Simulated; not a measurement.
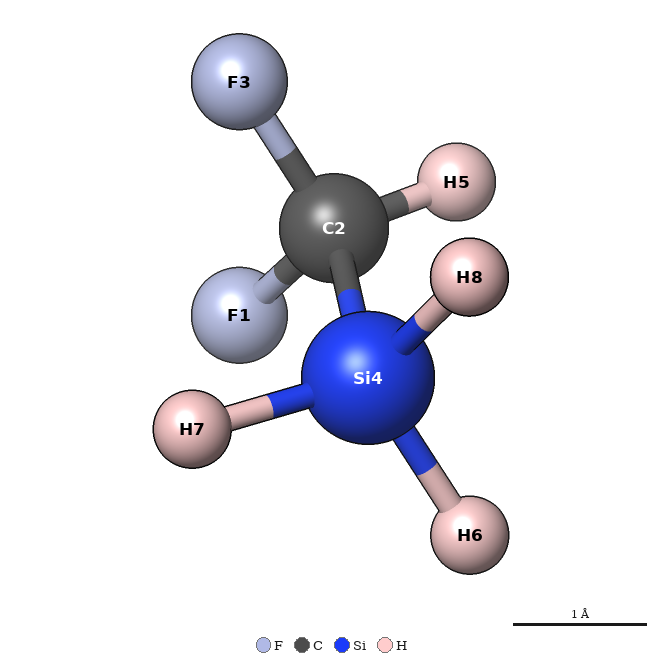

Computed geometry: PBE0-D4/def2-TZVP optimisation. No frequency run is at hand to confirm it as a minimum.

Give these bond angles: F1–C2–F3, F1–C2–Si4, F1–C2–H5, Si4–C2–H5, C2–Si4–H7, C2–Si4–H6, H6–Si4–H8, H6–Si4–H7.

```json
{"angle": "F1–C2–F3", "degrees": "107.4"}
{"angle": "F1–C2–Si4", "degrees": "110.1"}
{"angle": "F1–C2–H5", "degrees": "107.2"}
{"angle": "Si4–C2–H5", "degrees": "114.6"}
{"angle": "C2–Si4–H7", "degrees": "108.3"}
{"angle": "C2–Si4–H6", "degrees": "108.1"}
{"angle": "H6–Si4–H8", "degrees": "110.2"}
{"angle": "H6–Si4–H7", "degrees": "111.0"}
```

The PBE0-D4/def2-TZVP run behind this (8 atoms in its input) needed 17 s of wall time on 2 threads of Arm Neoverse V2. The host was shared, so the time is rough. The program was a development build.
